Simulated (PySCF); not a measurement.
C6H3Cl2F: spin–spin coupling calculation

- system: C6H3Cl2F
- method: B97-2/IGLO-II indirect spin-spin coupling, non-relativistic, gas phase (PySCF 2.14.0)

The geometry comes from this level: GFN2-xTB. Figures and captions count atoms from 1; the log counts them from 0 in places.

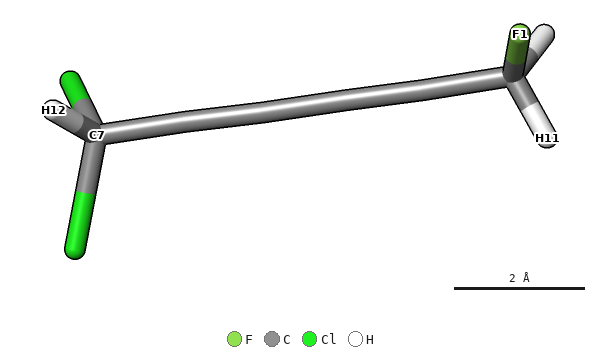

Fig. 1: The structure as given in the input (stick view, seen at a tilt; atoms are numbered from 1 in the order of the input).

### Input file
```
{"job": {"kind": "j", "xc": "B97-2", "basis": "IGLO-II"}, "charge": 0, "multiplicity": 1}
F     -3.953236     0.450685     0.670878
C     -3.319345    -0.482090    -0.118942
C     -1.886636    -0.299200    -0.101862
C     -0.697937    -0.093522    -0.044675
C      0.642246     0.103283    -0.008661
C      1.827440     0.330066     0.065552
C      3.241305     0.526995     0.095604
Cl     4.058305    -0.940091     0.739785
Cl     3.856031     0.866377    -1.560175
H     -3.588240    -1.470738     0.275759
H     -3.713122    -0.359601    -1.136490
H      3.534388     1.367150     0.729590
```

The first line tells a small driver script what to run in PySCF; the rest is the geometry in Å.

Machine: 1 CPU thread, shared host.

Run as:
```bash
OMP_NUM_THREADS=1 python <driver script> task.json out
```

### What the program printed
```
coarse grid: 12712 points
cycle   1  E = -1250.4102596959  dE =  1.357e+00  |g| = 7.074e-01  |ddm| = 3.467e+00
cycle   2  E = -1250.2740748349  dE =  1.362e-01  |g| = 1.095e+00  |ddm| = 1.303e+00
cycle   3  E = -1250.4924872207  dE = -2.184e-01  |g| = 2.131e-01  |ddm| = 8.294e-01
cycle   4  E = -1250.4982693988  dE = -5.782e-03  |g| = 1.485e-01  |ddm| = 2.040e-01
cycle   5  E = -1250.5035399504  dE = -5.271e-03  |g| = 2.310e-02  |ddm| = 9.525e-02
cycle   6  E = -1250.5036305107  dE = -9.056e-05  |g| = 1.219e-02  |ddm| = 2.121e-02
cycle   7  E = -1250.5036650348  dE = -3.452e-05  |g| = 4.363e-03  |ddm| = 9.662e-03
cycle   8  E = -1250.5036700417  dE = -5.007e-06  |g| = 6.369e-04  |ddm| = 3.236e-03
final grid: 118464 points
cycle   9  E = -1250.5205663485  dE = -1.064e-04  |g| = 1.264e-02  |ddm| = 2.577e-02
cycle  10  E = -1250.5205563493  dE =  9.999e-06  |g| = 1.294e-02  |ddm| = 1.693e-02
cycle  11  E = -1250.5205806932  dE = -2.434e-05  |g| = 2.993e-03  |ddm| = 1.106e-02
cycle  12  E = -1250.5205821373  dE = -1.444e-06  |g| = 7.982e-04  |ddm| = 2.132e-03
cycle  13  E = -1250.5205822782  dE = -1.409e-07  |g| = 3.553e-04  |ddm| = 7.144e-04
cycle  14  E = -1250.5205823105  dE = -3.228e-08  |g| = 6.247e-05  |ddm| = 2.758e-04
cycle  15  E = -1250.5205823114  dE = -8.517e-10  |g| = 2.303e-05  |ddm| = 5.771e-05
```

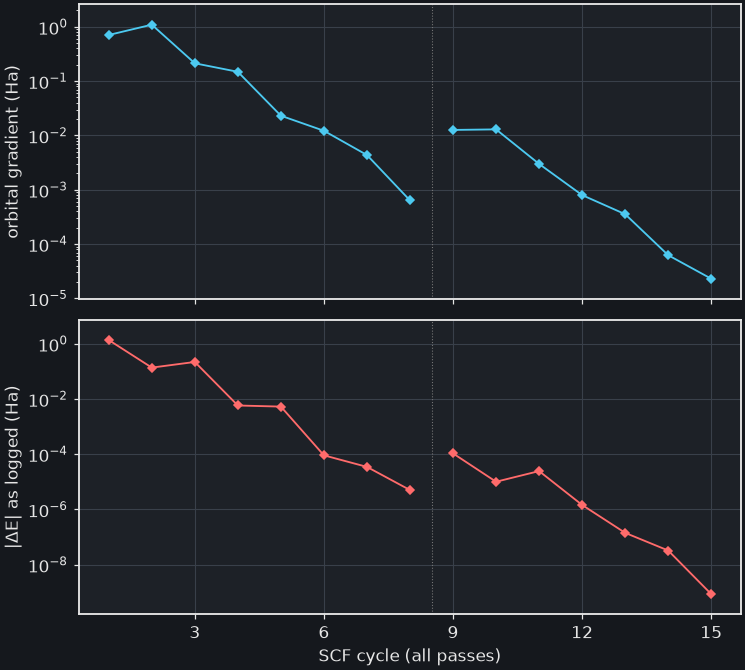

Fig. 2: Convergence of the self-consistent field: orbital gradient and size of the energy change against the SCF cycle. The dotted line marks the change from a coarse to the final integration grid. The first 8 cycles use a coarse grid, the final grid takes over at cycle 9, and the field converges after 15 cycles in all.

```
converged SCF energy = -1250.5205823114

Indirect spin-spin couplings (Hz)
  i      j    bonds     total        FC       PSO       DSO        SD
  0 F    1 C    1   -248.899  -297.198    28.206     0.674    19.419
  0 F    2 C    2      6.818    12.719    -4.876    -0.037    -0.987
  0 F    3 C    3     14.675    14.209     0.050    -0.237     0.653
  0 F    4 C    4    -10.980   -10.784    -0.002    -0.124    -0.070
  0 F    5 C    5      9.915     7.402     1.766    -0.101     0.848
  0 F    6 C    6     -1.622    -1.639     0.087    -0.053    -0.017
  0 F    9 H    2     42.801    36.785    10.717    -1.320    -3.382
  0 F   10 H    2     42.800    36.787    10.716    -1.320    -3.383
  0 F   11 H    7      5.418     5.387     0.265    -0.207    -0.027
  1 C    9 H    1    141.370   140.814    -0.435     0.991         -
  1 C   10 H    1    141.343   140.787    -0.435     0.991         -
  1 C   11 H    6     -0.483    -0.463     0.073    -0.092         -
  2 C    9 H    2     -8.951    -8.702    -0.144    -0.105         -
  2 C   10 H    2     -8.956    -8.707    -0.144    -0.105         -
  2 C   11 H    5      2.546     2.342     0.351    -0.147         -
  3 C    9 H    3      6.106     5.723     0.743    -0.360         -
  3 C   10 H    3      6.117     5.734     0.744    -0.360         -
  3 C   11 H    4     -3.630    -3.602     0.133    -0.161         -
  4 C    9 H    4     -4.472    -4.430     0.134    -0.176         -
  4 C   10 H    4     -4.470    -4.428     0.134    -0.176         -
  4 C   11 H    3      6.086     5.609     0.791    -0.315         -
  5 C    9 H    5      3.047     2.860     0.327    -0.140         -
  5 C   10 H    5      3.047     2.859     0.327    -0.140         -
  5 C   11 H    2     -6.614    -6.397    -0.244     0.028         -
  6 C    9 H    6     -0.971    -0.964     0.071    -0.078         -
  6 C   10 H    6     -0.971    -0.964     0.071    -0.078         -
  6 C   11 H    1    175.889   175.284    -0.677     1.282         -
  9 H   10 H    2    -15.503   -15.434     2.290    -2.360         -
  9 H   11 H    7      0.539     0.597     0.367    -0.425         -
 10 H   11 H    7      0.538     0.595     0.367    -0.424         -
```

### Results in brief

| quantity | value |
| --- | --- |
| outcome | converged |
| total energy | −1250.520582 hartree |
| HOMO | −7.43 eV |
| LUMO | −1.84 eV |
| dipole moment | 1.06 D |
| wall time | 59 s |
| peak memory | 0.98 GiB |

### Notes

Settings chosen away from the usual ones: B97-2/IGLO-II.

Hardware used: one thread of Arm Neoverse N1. The machine was shared with other jobs.
